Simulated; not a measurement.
**SbP (model cell, started as zinc blende): following an unstable mode**

Which phase does SbP (model cell, started as zinc blende) fall into along its unstable mode, and how much energy does it gain?

Method: DFT LDA, scalar-relativistic, plane waves, PAW.

The structure was built from a prototype and need not be the compound's stable phase.

## Step 1: Starting point

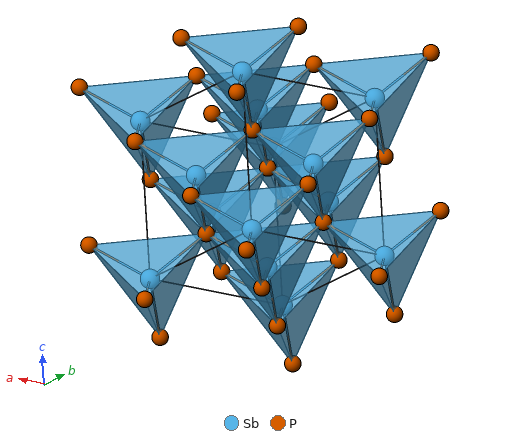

The cell as given, from a free direction (antimony blue, phosphorus orange). This picture shows the conventional cell, with its axes. Some periodic images of atoms are drawn too.

## Step 2: Phonons on a q mesh

The cell comes from relaxations at this level that are not shown. Stability and thermal properties need the whole zone. Linear response on a 4×4×4 q mesh gives force constants as far as a supercell of that size would.

The input, input.yaml:

```yaml
crystal:
  lattice:
    - [0.0, 3.0787780828, 3.0787780828]
    - [3.0787780828, 0.0, 3.0787780828]
    - [3.0787780828, 3.0787780828, 0.0]
  atoms:
    - { symbol: Sb, position: [0.0, 0.0, 0.0] }
    - { symbol: P, position: [0.25, 0.25, 0.25] }
kpoints:
  mp_grid: { grid: [12, 12, 12] }
hamiltonian:
  xc: lda
scf:
  occupations: { method: methfessel_paxton, width: 0.15 }
output:
  eigenvalues: true
phonons:
  method: dfpt
  qmesh: [4, 4, 4]
  temperatures: { t_max: 1000, t_step: 50 }
  qpath:
    path:
      - [[0.0, 0.0, 0.0], [-0.5, -0.5, 0.0], [-0.375, -0.375, 0.25]]
      - [[-0.375, 0.0, 0.375], [0.0, 0.0, 0.0], [0.0, 0.0, 0.5], [-0.5, -0.25, 0.25], [-0.5, -0.5, 0.0]]
    npoints: 10
```

The run is started by

```
$ dft run input.yaml --threads 4 --pin off --max-ram 7168MiB --backend cpu --events-out ev --progress --plain --runs-dir out
```

Numbers of over 12 decimals in the logs are rounded to 6 here.

What it wrote:

```text
Warning: phonons: the dynamical matrix that this run interpolates holds no multipole term above the dipole-dipole one, and a site of this crystal is no centre of inversion, so its interpolated transverse optical and acoustic branches and sound speeds can stay off near Gamma, and the density of states and the thermodynamics with them. What a run solves at a wave vector of phonons.qpoints, Gamma apart, where the deck admits one, is free of this, and under fd what a larger phonons.supercell samples
Engine: dft, aarch64-unknown-linux-gnu
Pseudopotentials: kind: paw
Pseudopotential: Sb, paw, valence charge 15, recommended cutoff 420 eV (normal), Sb.paw
Pseudopotential: P, paw, valence charge 5, recommended cutoff 420 eV (normal), P.paw
Functional definition: SPW92
  exchange = slater_x
  correlation = pw_c
Crystal: 2 atoms, lattice volume = 58.367 Å³
Basis set: ecut = 420 eV, 1139 PW (Γ), exchange–correlation on 60×60×60 points (8 copies of the dense FFT grid, shifted against one another)
Bands: 14, of which v1, the nominal top of the filled ones, is band 10 counted from 1 (9 counted from 0)
Symmetry: 24 space group operations
k-points: 72 of 1728 (time reversal used)
Non-local potential: Sb, projectors of the file, l = 0: 2, l = 1: 2, l = 2: 2, l = 3: 2
Non-local potential: P, projectors of the file, l = 0: 2, l = 1: 2, l = 2: 2
PAW form: soft (Blöchl's): semilocal exchange-correlation on the pseudo side does not see the compensation charge
PAW frozen core: Sb, regenerated for the run's functional, and the local potential with it (the file was generated under x = pbe(κ = 0.804, μ = 0.219515), c = pbe(β = 0.066725))
PAW frozen core: P, regenerated for the run's functional, and the local potential with it (the file was generated under x = pbe(κ = 0.804, μ = 0.219515), c = pbe(β = 0.066725))
PAW one-centre angular grid: Sb, 590 points (default); XC on 64 Gauss nodes
PAW one-centre angular grid: P, 110 points (default); XC on 64 Gauss nodes
Initial density: superposition of atomic densities (neutral atoms: chi_scale 0, normalization atom), corrected by the library's trained network
Initial wavefunctions: pseudopotential atomic-orbital guess
Functional: x = slater, c = lda
SCF iter   1: F=—  HF=-7060.772874 eV  |F-HF|=—  |Δ(HF+E_count)|=         —  Δρ=5.92e-3  dr2=1.82e-2  ethr=1.77e-3  ⟨swp⟩=5.6  Hψ=6101  notcnv=0
preconditioner: auto → Kerker (q_TF=auto, 2.282 Å⁻¹)  [metal: Δε(μ)=0.094 eV  Ē_g=8.880 eV  σ=0.150 eV  W_gap=0.49  n_scr=14 (ndim 8)  ℏωp=15.4 eV  f_vac=0.007  D(μ)=0.58/eV (n_scr^D=0)]
SCF iter   2: F=—  HF=-7060.767844 eV  |F-HF|=—  |Δ(HF+E_count)|=   5.03e-3  S|Δr|=    0.00e0  Δρ=3.36e-3  dr2=5.33e-3  ethr=9.11e-5  ⟨swp⟩=1.6  Hψ=1686  notcnv=0
SCF iter   3: F=—  HF=-7060.766200 eV  |F-HF|=—  |Δ(HF+E_count)|=   1.64e-3  S|Δr|=    0.00e0  Δρ=5.25e-4  dr2=1.41e-4  ethr=2.67e-5  ⟨swp⟩=2.3  Hψ=1755  notcnv=0
SCF iter   4: F=—  HF=-7060.766148 eV  |F-HF|=—  |Δ(HF+E_count)|=   5.15e-5  S|Δr|=    0.00e0  Δρ=1.49e-4  dr2=1.78e-5  ethr=7.04e-7  ⟨swp⟩=2.0  Hψ=1730  notcnv=0
SCF iter   5: F=—  HF=-7060.766146 eV  |F-HF|=—  |Δ(HF+E_count)|=   2.38e-6  S|Δr|=    0.00e0  Δρ=7.99e-5  dr2=5.23e-6  ethr=8.91e-8  ⟨swp⟩=2.0  Hψ=1187  notcnv=0
SCF iter   6: F=—  HF=-7060.766145 eV  |F-HF|=—  |Δ(HF+E_count)|=   6.24e-7  S|Δr|=    0.00e0  Δρ=3.34e-5  dr2=8.70e-7  ethr=2.61e-8  ⟨swp⟩=1.3  Hψ=1042  notcnv=0
SCF iter   7: F=—  HF=-7060.766145 eV  |F-HF|=—  |Δ(HF+E_count)|=   2.29e-8  S|Δr|=    0.00e0  Δρ=6.41e-6  dr2=2.39e-8  ethr=4.35e-9  ⟨swp⟩=2.1  Hψ=1717  notcnv=0
SCF iter   8: F=—  HF=-7060.766145 eV  |F-HF|=—  |Δ(HF+E_count)|=   1.68e-9  S|Δr|=    0.00e0  Δρ=1.06e-6  dr2=1.06e-9  ethr=1.19e-10  ⟨swp⟩=2.8  Hψ=1792  notcnv=0
SCF iter   9: F=—  HF=-7060.766145 eV  |F-HF|=—  |Δ(HF+E_count)|=  2.74e-10  S|Δr|=    0.00e0  Δρ=3.53e-7  dr2=1.44e-10  ethr=5.28e-12  ⟨swp⟩=2.2  Hψ=1206  notcnv=0
SCF iter  10: F=—  HF=-7060.766145 eV  |F-HF|=—  |Δ(HF+E_count)|=  4.55e-12  S|Δr|=    0.00e0  Δρ=1.09e-7  dr2=1.17e-11  ethr=1.00e-12  ⟨swp⟩=2.5  Hψ=1360  notcnv=0
SCF iter  11: F=-7060.766145 eV  HF=-7060.766145 eV  |F-HF|=2.73e-12  |Δ(HF+E_count)|=  2.27e-11  S|Δr|=    0.00e0  Δρ=1.52e-8  dr2=1.03e-13  ethr=1.00e-12  ⟨swp⟩=8.1  Hψ=5656  notcnv=0
SCF 1 converged in 11 iterations: F = -7060.766145 eV  dr2 = 1.03e-13
  greatest PAW one-centre occupation: 0.998 electrons in one spin orbital (limit 2), on the Sb atom at site 0 (counted from 0), in its partial waves of l = 2
Initial density: read from a saved state, or passed on in memory by an earlier SCF of this step, an earlier step, the calling program or the single point that the run made first
iter 1 solved again at ethr=2.44e-7 eV; its pass at ethr=3.10e-3 eV (dr2=4.88e-5 eV) is discarded
SCF iter   1: F=—  HF=-7060.766146 eV  |F-HF|=—  |Δ(HF+E_count)|=         —  Δρ=7.57e-7  dr2=2.58e-10  ethr=2.44e-7  ⟨swp⟩=4.4  Hψ=9360  notcnv=0
eigensolver tolerance schedule: the retry pair's looser diagonalisation over-reported the residual by 189026.61 of it (diagonalisation noise at an unbounded share of the residual, at the tolerance the schedule requests for it); recorded, not acted on — ethr = c·dr2/N_el stays at c = 1.0e-1
preconditioner: auto → Kerker (q_TF=auto, 2.282 Å⁻¹)  [metal: Δε(μ)=0.076 eV  Ē_g=8.881 eV  σ=0.150 eV  W_gap=0.40  n_scr=14 (ndim 8)  ℏωp=15.4 eV  f_vac=0.004  D(μ)=0.63/eV (n_scr^D=0)]
SCF iter   2: F=—  HF=-7060.766145 eV  |F-HF|=—  |Δ(HF+E_count)|=   4.08e-7  S|Δr|=    0.00e0  Δρ=4.53e-7  dr2=1.00e-10  ethr=1.29e-12  ⟨swp⟩=4.2  Hψ=2638  notcnv=0
SCF iter   3: F=—  HF=-7060.766145 eV  |F-HF|=—  |Δ(HF+E_count)|=  3.09e-11  S|Δr|=    0.00e0  Δρ=2.78e-7  dr2=3.61e-11  ethr=1.00e-12  ⟨swp⟩=1.0  Hψ=1009  notcnv=0
SCF iter   4: F=-7060.766145 eV  HF=-7060.766145 eV  |F-HF|=1.00e-11  |Δ(HF+E_count)|=  1.18e-11  S|Δr|=    0.00e0  Δρ=1.46e-7  dr2=9.48e-12  ethr=1.00e-12  ⟨swp⟩=3.3  Hψ=3756  notcnv=0
SCF 2 converged in 4 iterations: F = -7060.766145 eV  dr2 = 9.48e-12
phonons: the bands overlap, so this run is a metal and interpolates without the dipole-dipole term. If the crystal is really an insulator or semiconductor, its LO-TO splitting is missing
NSCF: frozen V_eff on 72 k-points
WARN: eigensolver did not converge in 4 slots of this pass, the one above among them; of largest residual over every band (k=3): 1 band(s) unlocked (lowest unlocked band 13, counted from 0; max residual 3.35e-5 eV among the unlocked bands, 3.35e-5 eV over every band); of lowest unlocked band (k=2): band 13
NSCF: frozen V_eff on 163 k-points
DFPT response loops at q = (0, 0, 0) (fractional): preconditioner auto → Kerker (q_TF=auto, 2.282 Å⁻¹) (partly filled bands, converged f_vac=0.004); β = 1.00, the filter's whole step (`scf.mixing.beta` (0.50) is not read by the response loops under this deck's `scf.mixing.preconditioner`; to damp them name `kerker` or `kerker_dos`, under which they read `scf.mixing.beta`, and type it under 1.00, their step now; both keys bind the ground state too); Broyden in place of MSR1
NSCF: frozen V_eff on 1872 k-points
DFPT response loops at q = (0, 0, 0.25) (fractional): mixed as the last ones told, above
NSCF: frozen V_eff on 952 k-points
DFPT response loops at q = (0, 0, -0.5) (fractional): mixed as the last ones told, above
NSCF: frozen V_eff on 1020 k-points
DFPT response loops at q = (0, 0.25, 0.25) (fractional): mixed as the last ones told, above
NSCF: frozen V_eff on 3456 k-points
DFPT response loops at q = (0, 0.25, -0.5) (fractional): mixed as the last ones told, above
NSCF: frozen V_eff on 1872 k-points
DFPT response loops at q = (0, 0.25, -0.25) (fractional): mixed as the last ones told, above
NSCF: frozen V_eff on 560 k-points
DFPT response loops at q = (0, -0.5, -0.5) (fractional): mixed as the last ones told, above
NSCF: frozen V_eff on 1020 k-points
DFPT response loops at q = (0.25, -0.5, -0.25) (fractional): mixed as the last ones told, above
SCF converged after 11 iterations
Stability not checked: this state was not tested for a lower state beside it, because cold or Methfessel-Paxton smearing, or corrected tetrahedra, fill the levels in a way that the test cannot read (fill_not_monotonic; see scf.lower_state_search)
Free energy (F): -7060.766145 eV
Harris-Foulkes:  -7060.766145 eV  (|F-HF|=2.73e-12)
Internal energy: -7060.767066 eV  (E = F + TS)
E sigma→0 (E₀):  -7060.766375 eV
Entropy (-TS):   0.000920 eV (0.460 meV/atom)
Fermi energy:    6.745614 eV
--- Per-component energies (eV) ---
  E_band       = -215.233729
  E_kinetic    = 276.454945
  E_local      = -1955.418217  (includes V_loc(G=0)·N_el)
  E_nonlocal   = 401.642637
  E_hartree    = 860.293514
  E_xc         = -197.681879
  E_vxc        = -156.379391  (∫ρ·V_xc dr)
  E_paw        = -4965.851595  (= ΣΔE_a)
  E_vpaw       = -502.120732  (= ΣTr[D̂ρ^β])
  E_aug_tail   = 0.000001  (compensation charges beyond the density's cutoff)
  E_ewald      = -1480.882648
  E_core_change = 0.676175  (= ΣΔE_core)
  E_smearing   = 0.000920  (= −TS)
  E_closure    = 0.000000  (closes the sum)
  Σ components = -7060.766145   (vs F -7060.766145, Δ=0.00e0)
--- Band table (eV; the first three rows and the last of 72) ---
  k-point 0: bands = [... 6 lower, 2.2007, 4.5082, 4.5082, 4.5082, 7.3073, 7.3073, 7.3073, 11.4839]
  k-point 1: bands = [... 6 lower, 1.7769, 4.4169, 4.4169, 4.6760, 7.4394, 7.4407, 7.4407, 11.7993]
  k-point 2: bands = [... 6 lower, 0.8845, 4.2027, 4.2027, 4.7984, 7.7560, 7.7560, 7.9512, 12.5141]
  k-point 71: bands = [... 6 lower, -3.1399, 2.0455, 2.0961, 7.6430, 8.2454, 8.9251, 9.9897, 12.9806]
--- Phonons (Γ-DFPT): 2 representative perturbations + reference (Σ response iterations 6) ---
  ASR residual: 1.615e-5 → 0.000e0 eV/Å²; symmetrization residual: 1.803e-5 eV/Å²
  ASR residual per site (eV/Å²): 1.36e-5 1.62e-5
  Γ frequencies (cm⁻¹): 0.00 0.00 0.00 256.44 256.44 256.44
--- Phonons (arbitrary-q DFPT): 8 irreducible q on the 4×4×4 mesh ---
  q = [0.0000, 0.0000, 0.0000] (star 1, of the zone-centre solve; hermiticity 6.04e-6, symmetrization 5.69e-12): -0.00 -0.00 0.00 256.44 256.44 256.44
  q = [0.0000, 0.0000, 0.2500] (star 8, 2 solved perturbations on 936 of 1728 k-point pairs; hermiticity 6.83e-6, symmetrization 4.19e-12): -41.22 -41.22 50.13 203.16 208.38 208.38
  q = [0.0000, 0.0000, -0.5000] (star 4, 2 solved perturbations on 476 of 1728 k-point pairs; hermiticity 6.99e-6, symmetrization 6.55e-13): -26.87 -26.87 87.37 156.66 191.82 191.82
  q = [0.0000, 0.2500, 0.2500] (star 6, 4 solved perturbations in 1608 linear systems a pass and spin channel, the states on 510 of 1728 k-point pairs; hermiticity 6.18e-6, symmetrization 1.43e-12): -67.30 -67.30 69.85 162.22 162.22 210.12
  q = [0.0000, 0.2500, -0.5000] (star 24, 4 solved perturbations in 5328 linear systems a pass and spin channel, the states on 1728 of 1728 k-point pairs; hermiticity 6.33e-6, symmetrization 2.19e-12): -64.96 -46.43 98.76 149.24 164.57 187.24
  q = [0.0000, 0.2500, -0.2500] (star 12, 4 solved perturbations in 2892 linear systems a pass and spin channel, the states on 936 of 1728 k-point pairs; hermiticity 6.34e-6, symmetrization 7.19e-12): -77.08 -44.96 95.18 162.66 176.60 201.47
  q = [0.0000, -0.5000, -0.5000] (star 3, 4 solved perturbations in 886 linear systems a pass and spin channel, the states on 280 of 1728 k-point pairs; hermiticity 8.27e-6, symmetrization 4.91e-13): -54.01 -54.01 84.16 84.16 89.42 165.11
  q = [0.2500, -0.5000, -0.2500] (star 6, 4 solved perturbations in 1544 linear systems a pass and spin channel, the states on 510 of 1728 k-point pairs; hermiticity 6.43e-6, symmetrization 1.88e-12): -55.81 -35.75 105.50 165.05 168.10 183.65
  sum rule: each row above includes the acoustic sum rule's correction from the zone centre's row sums; it moved no ω² by more than (0.38 cm⁻¹)²
  mesh force constants: q→R imaginary residual 1.48e-18; ASR residual 1.615e-5 → 0.000e0 eV/Å²; symmetrization residual 1.776e-15 eV/Å²
  interpolated dispersion: 62 rows × 6 modes
  density of states and harmonic sums: on the 20×20×20 q-mesh, interpolated from the force constants of a 4×4×4 supercell (no non-analytic term)
  largest difference from the sums on the solved wave vectors: F 2.73e-3 eV, S 4.07e-6 and C_V 1.33e-6 eV/K
  zero-point energy: 0.038159 eV/cell   skipped modes (ω ≤ 0): 513, of them read as no rigid motion or as one in doubt: 510 (2.000e0 modes/cell left out, lowest -77.94 cm⁻¹)   left out of the sums: 3.33e-1 of the cell's modes: C_V's classical limit lies that fraction below 3 k_B per atom; for a crystal, a wire or a layer, F and S can be off by more, and a phonons.interpolated_qmesh denser along its periods is the remedy for the sampling
```

The job ended after 3.6 min (4 threads of Arm Neoverse V2, shared host; peak memory 3.1 GiB; 14 min of CPU time).

Reading the cycles: dr2 is the Hartree energy of the density residual (eV), the measure of convergence; HF is the Harris–Foulkes estimate of the energy, which meets the free energy F at convergence.

This step gave:

| Quantity | Value |
| --- | --- |
| volume per atom | 29.18 Å³ |
| gap on the k-mesh | 0 eV |
| sum-rule residual before enforcement | 1.62e-5 eV/Å² |
| lowest frequency on the path | -77.77 cm⁻¹ |
| point group | -43m |
| highest frequency on the path or at a solved wavevector | 256.4 cm⁻¹ |
| highest optical mode at the zone centre (no LO-TO term) | 256.4 cm⁻¹ |
| lowest optical zone-centre mode | 256.4 cm⁻¹ |
| lowest mode on the q mesh (acoustic modes at Γ apart) | -77.08 cm⁻¹ |

Frequencies (cm⁻¹) solved at each irreducible wavevector; negative means imaginary. Frequencies by wavevector, by row:

| q in reciprocal lattice units | star | mode 1 | mode 2 | mode 3 | mode 4 | mode 5 | mode 6 |
| --- | --- | --- | --- | --- | --- | --- | --- |
| 0 0 0 | 1 | 0 | 0 | 0 | 256.4 | 256.4 | 256.4 |
| 0 0 0.25 | 8 | -41.2 | -41.2 | 50.1 | 203.2 | 208.4 | 208.4 |
| 0 0 -0.5 | 4 | -26.9 | -26.9 | 87.4 | 156.7 | 191.8 | 191.8 |
| 0 0.25 0.25 | 6 | -67.3 | -67.3 | 69.8 | 162.2 | 162.2 | 210.1 |
| 0 0.25 -0.5 | 24 | -65 | -46.4 | 98.8 | 149.2 | 164.6 | 187.2 |
| 0 0.25 -0.25 | 12 | -77.1 | -45 | 95.2 | 162.7 | 176.6 | 201.5 |
| 0 -0.5 -0.5 | 3 | -54 | -54 | 84.2 | 84.2 | 89.4 | 165.1 |
| 0.25 -0.5 -0.25 | 6 | -55.8 | -35.8 | 105.5 | 165.1 | 168.1 | 183.7 |

Interpolated from a 4×4×4 q mesh. Phonon branches along the path, in cm⁻¹:

| point | branch 1 | branch 2 | branch 3 | branch 4 | branch 5 | branch 6 |
| --- | --- | --- | --- | --- | --- | --- |
| Γ | 0 | 0 | 0 | 256 | 256 | 256 |
| X | -54 | -54 | 84 | 84 | 89 | 165 |
| U | -59 | -22 | 100 | 130 | 168 | 189 |
| jump to K | -59 | -22 | 100 | 130 | 168 | 189 |
| Γ | 0 | 0 | 0 | 256 | 256 | 256 |
| L | -27 | -27 | 87 | 157 | 192 | 192 |
| W | -56 | -36 | 106 | 165 | 168 | 184 |
| X | -54 | -54 | 84 | 84 | 89 | 165 |

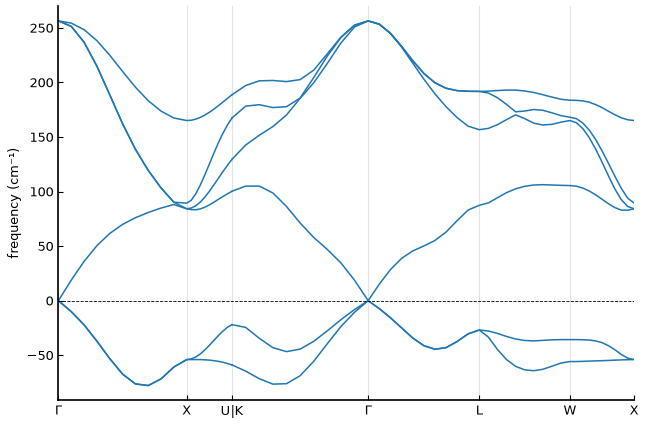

Phonon branches along the path.

Symmetry leaves 8 wavevectors to solve. The lowest mode among them, the acoustic zeros apart, lies at q = (0, 0.25, -0.25) and is imaginary, 77.1i cm⁻¹, so the energy falls along it.

## Step 3: The mode frozen in, largest atomic shift 0 Å

The mode followed lies at q = (0, 0.25, -0.25) with frequency 77.1i cm⁻¹, the softest among the wavevectors solved. At small amplitude the distorted cell has space group no. 25 by a symmetry search on the positions. The undistorted cell that holds it gives the zero of energy on the same k mesh.

System of this step: SbP (model cell, started as zinc blende). It takes space group F-43m (No. 216, cubic). The conventional cell has a = 6.158 Å, b = 6.158 Å, c = 6.158 Å, α = 90.00°, β = 90.00°, γ = 90.00°. Sb has 4 P at 2.67 Å nearest. Nearest to P lie 4 Sb at 2.67 Å. Farther neighbours are not listed.

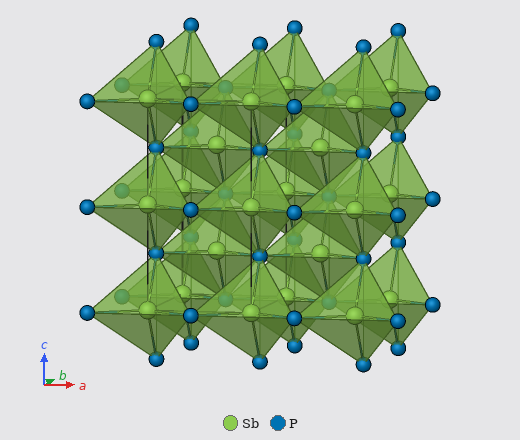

The cell of this step (antimony green, phosphorus blue). 2×1×1 cells are drawn. Some periodic images of atoms are drawn too.

The input, input.yaml:

```yaml
crystal:
  lattice:
    - [0.0, 3.0787780828, 3.0787780828]
    - [-6.1575561657, 0.0, 0.0]
    - [0.0, -6.1575561657, 6.1575561657]
  atoms:
    - { symbol: Sb, position: [0.0, 0.0, 0.0] }
    - { symbol: Sb, position: [0.0, 0.0, 0.5] }
    - { symbol: Sb, position: [0.5, 0.5, 0.25] }
    - { symbol: Sb, position: [0.5, 0.5, 0.75] }
    - { symbol: P, position: [0.5, 0.75, 0.0] }
    - { symbol: P, position: [0.5, 0.75, 0.5] }
    - { symbol: P, position: [0.0, 0.25, 0.25] }
    - { symbol: P, position: [0.0, 0.25, 0.75] }
kpoints:
  mp_grid: { grid: [8, 6, 4] }
hamiltonian:
  xc: lda
scf:
  occupations: { method: methfessel_paxton, width: 0.15 }
output:
  forces: true
  stress: true
  eigenvalues: true
```

What it wrote:

```text
[...]
Crystal: 8 atoms, lattice volume = 233.467 Å³
Basis set: ecut = 420 eV, 4547 PW (Γ)
Bands: 48, of which v1, the nominal top of the filled ones, is band 40 counted from 1 (39 counted from 0)
Symmetry: 16 space group operations
[...]
k-points: 60 of 192 (time reversal used)
[...]
k-point 0: bands = [... 36 lower, 4.5201, 5.9373, 6.0862, 6.0862, 6.1180, 7.3116, 7.3139, 7.3139, ... 4 higher]
  k-point 1: bands = [... 36 lower, 4.8422, 5.7489, 6.0680, 6.2266, 6.7203, 7.3868, 7.4184, 7.7151, ... 4 higher]
  k-point 2: bands = [... 36 lower, 5.3196, 5.3196, 6.1763, 6.1763, 7.6704, 7.6704, 7.7292, 7.7292, ... 4 higher]
  k-point 59: bands = [... 36 lower, 6.3014, 6.3014, 6.3014, 6.3014, 8.2290, 8.2290, 8.2290, 8.2290, ... 4 higher]
[key lines of the parts left out:]
SCF converged after 7 iterations
Free energy (F): -28242.958417 eV
Fermi energy:    6.784239 eV
P = ⅓ Tr σ = 0.3043 GPa (3.043 kbar)
```

Wall time 12 s (4 threads); peak memory 0.76 GiB.

Numbers from this step:

```yaml
pressure: 0.3043 GPa
energy_from_the_undistorted_cell: 0 meV/atom
```

The run ends at a pressure of 0.30 GPa.

## Step 4: The mode frozen in, largest atomic shift 0.45 Å

The atoms are moved along the unstable eigenvector, the largest shift by 0.45 Å, with the cell fixed.

input.yaml, the sections that differ from step 3:

```yaml
crystal:
  lattice:
    - [0.0, 3.0787780828, 3.0787780828]
    - [-6.1575561657, 0.0, 0.0]
    - [0.0, -6.1575561657, 6.1575561657]
  atoms:
    - { symbol: Sb, position: [0.0, 0.0, -0.0260167878] }
    - { symbol: Sb, position: [0.0, 0.0, 0.5260167878] }
    - { symbol: Sb, position: [0.5, 0.4423130433, 0.25] }
    - { symbol: Sb, position: [0.5, 0.5576869567, 0.75] }
    - { symbol: P, position: [0.5, 0.75, 0.0406405026] }
    - { symbol: P, position: [0.5, 0.75, 0.4593594974] }
    - { symbol: P, position: [0.0, 0.1769190588, 0.25] }
    - { symbol: P, position: [0.0, 0.3230809412, 0.75] }
# kpoints, hamiltonian, scf, output: as in step 3
```

What it wrote:

```text
[...]
Crystal: 8 atoms, lattice volume = 233.467 Å³
Basis set: ecut = 420 eV, 4547 PW (Γ)
Bands: 48, of which v1, the nominal top of the filled ones, is band 40 counted from 1 (39 counted from 0)
Symmetry: 4 space group operations
[...]
k-points: 60 of 192 (time reversal used)
[...]
k-point 0: bands = [... 36 lower, 4.7529, 5.5395, 5.7869, 5.8165, 6.3772, 7.2662, 7.3179, 7.4542, ... 4 higher]
  k-point 1: bands = [... 36 lower, 5.0951, 5.6937, 5.7253, 6.2314, 6.4278, 7.4035, 7.5301, 7.5887, ... 4 higher]
  k-point 2: bands = [... 36 lower, 5.3626, 5.5879, 5.8991, 6.0021, 7.4076, 7.5430, 7.5840, 7.9143, ... 4 higher]
  k-point 59: bands = [... 36 lower, 5.6942, 5.7708, 6.3616, 6.8036, 7.6230, 7.7945, 8.0508, 8.3289, ... 4 higher]
[key lines of the parts left out:]
SCF converged after 8 iterations
Free energy (F): -28243.249900 eV
Fermi energy:    6.633797 eV
P = ⅓ Tr σ = -2.5058 GPa (-25.058 kbar)
```

It took 13 s on 4 threads; peak memory 0.77 GiB.

This step gave:

```
pressure                         : -2.506 GPa
energy from the undistorted cell : -36.50 meV/atom
```

The energy, extrapolated to zero smearing, is -36.50 meV/atom against the undistorted cell.

The run ends at a pressure of -2.51 GPa, with forces up to 0.61 eV/Å.

(Continued in part 2 of 3.)

[Logs are printed without paths, hosts, clocks, repeated set-up lines and the standing remarks that a program may print on its own settings, such as how far it seeks lower states.]

[Hosts, paths, dates, database ids (printed as entryN), source tags and the programs' standing remarks are cut or masked in the printed files.]
